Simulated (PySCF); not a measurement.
```yaml
atoms:
  - { symbol: C, position_ang: [2.5491, 0.9071, 1.3336] }
  - { symbol: Si, position_ang: [1.7538, 1.4178, -0.3179] }
  - { symbol: Si, position_ang: [0.4223, -0.2773, -1.1629] }
  - { symbol: C, position_ang: [-0.9888, -0.7525, 0.0453] }
  - { symbol: C, position_ang: [-1.8600, -1.8698, -0.5201] }
  - { symbol: C, position_ang: [-1.8513, 0.4593, 0.3858] }
  - { symbol: H, position_ang: [1.7982, 0.7263, 2.0979] }
  - { symbol: H, position_ang: [3.1278, -0.0056, 1.2214] }
  - { symbol: H, position_ang: [3.2186, 1.6750, 1.7100] }
  - { symbol: H, position_ang: [1.0357, 2.6804, -0.0779] }
  - { symbol: H, position_ang: [2.8463, 1.7582, -1.2413] }
  - { symbol: H, position_ang: [1.1693, -1.5173, -1.4355] }
  - { symbol: H, position_ang: [-0.2155, 0.0854, -2.4388] }
  - { symbol: H, position_ang: [-0.5449, -1.1198, 0.9782] }
  - { symbol: H, position_ang: [-1.2645, -2.7515, -0.7461] }
  - { symbol: H, position_ang: [-2.3472, -1.5452, -1.4373] }
  - { symbol: H, position_ang: [-2.6345, -2.1552, 0.1919] }
  - { symbol: H, position_ang: [-1.2602, 1.2438, 0.8548] }
  - { symbol: H, position_ang: [-2.6534, 0.1838, 1.0707] }
  - { symbol: H, position_ang: [-2.3059, 0.8679, -0.5149] }
```

Geometry: GFN2-xTB.

Level of theory: PBE0/pcSseg-1, SCF density, gas phase, non-relativistic in PySCF.

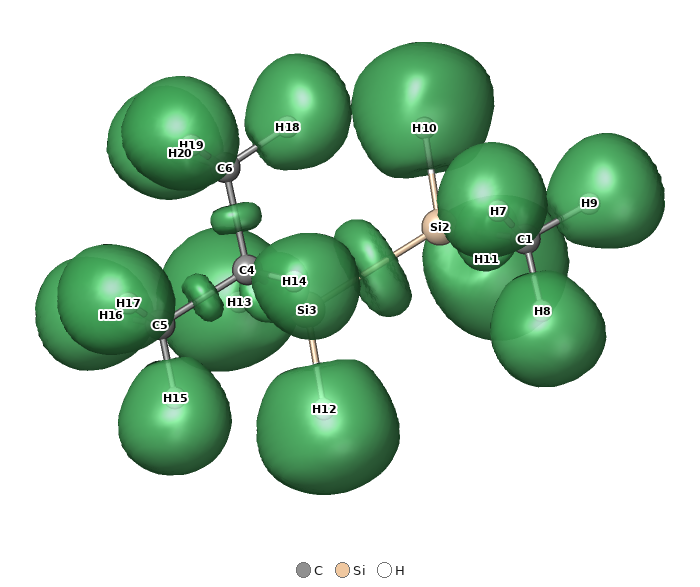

C₄H₁₄Si₂. Isosurface of the ELF at 0.85 (green), seen at a tilt. Core shells and regions of very low density are left out.

**What do the ELF domains correspond to?**

The surface consists of two regions between bonded C–C atoms (shared pairs), two regions between bonded C–Si atoms (shared pairs), one region between bonded Si–Si atoms (shared pairs) and 14 regions around hydrogen nuclei.

Values along some short contacts:
C–C (1.53 Å): the ELF peaks at about 0.95 between the atoms, as expected for a shared electron pair. C–Si (1.90 Å): the ELF peaks at about 0.95 between the atoms, as expected for a covalent bond.

Time and hardware: the PBE0/pcSseg-1 NMR shielding run behind this (20 atoms in its input) took 38 s on one thread of Arm Neoverse V1, with a peak memory of 0.84 GiB. The host was shared with other jobs.
